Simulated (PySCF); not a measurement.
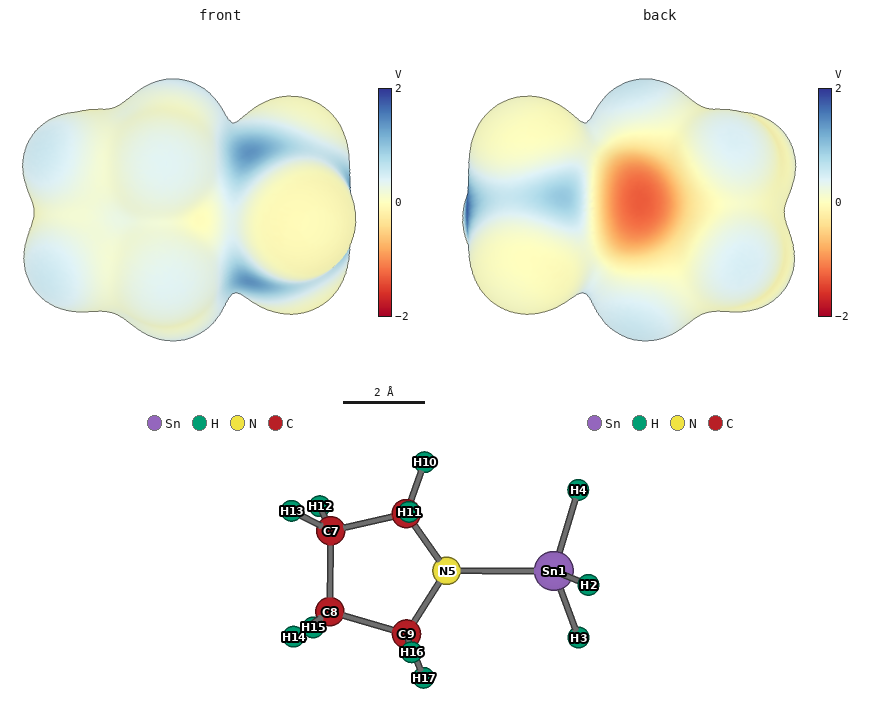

Figure 1: C$_{4}$H$_{11}$NSn (SMILES [H][Sn]([H])([H])[N]1CCCC1). The molecular electrostatic potential painted on the density surface at 0.002 e/bohr³, seen from the front and from behind; the colour scale runs from red (negative) to blue (positive). The bare structure is drawn below in the same view.

Geometry: PBE0-D3(BJ)/def2-SVP; core potentials replace the inner electrons of Sn.

All numbers below come from wB97X-D/def2-SVPD, SCF density, gas phase, scalar-relativistic core potentials on the heavy atoms in PySCF.

```xyz
17

Sn    1.2690    2.1484    0.6998
H     1.3674    2.1708    2.4218
H     2.8417    2.0841    0.0265
H     0.3725    3.4937    0.1387
N     0.2912    0.5013   -0.0020
C    -1.1394    0.3398    0.1384
C    -1.4345   -0.8961   -0.7220
C    -0.1259   -1.7131   -0.6720
C     0.8518   -0.8271    0.1224
H    -1.6826    1.2374   -0.1998
H    -1.4531    0.1433    1.1896
H    -1.6517   -0.5858   -1.7544
H    -2.3060   -1.4579   -0.3548
H    -0.2589   -2.6937   -0.1911
H     0.2550   -1.8976   -1.6866
H     0.8941   -1.1816    1.1773
H     1.8809   -0.8666   -0.2715
```

### Which sites attract a positive test charge, and which a negative one?

A positive charge is drawn to the negative regions and a negative charge to the positive ones. The most negative region (about −1.2 V) lies over N5, the most positive (about +1.6 V) over Sn1. N5 is a likely acceptor of a hydrogen bond.

Run time: the TDDFT wB97X-D/def2-SVPD run behind this (17 atoms in its input) took 2.4 min of wall time on one thread of Intel Xeon at 2.5 GHz, with a peak memory of 1 GiB. The host was shared, so the time is rough.
